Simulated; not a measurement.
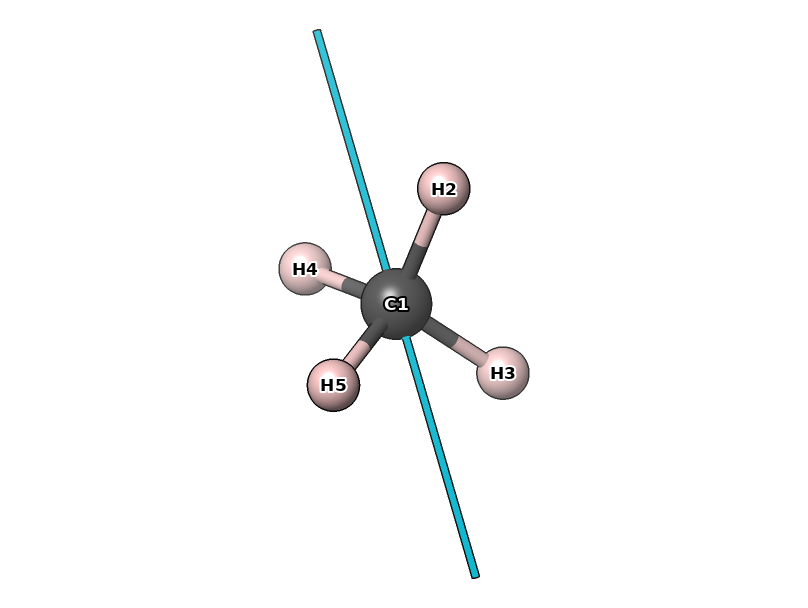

A line through the centre of mass is drawn in. Atoms fade into the background with distance from the viewer. The geometry was computed by an optimisation with PBE0-D4/def2-TZVP.

Is the line a proper rotation axis of the structure, and of what order?

Yes, a C2 axis. A turn by 180° leaves C1 in place and moves H2 ↔ H4; H3 ↔ H5. The point group is Td.

Run time: the PBE0-D4/def2-TZVP relaxation behind this (5 atoms in its input) took 0.4 s of wall time on 8 threads of Arm Neoverse V1. The host was shared, and the program was a development build.
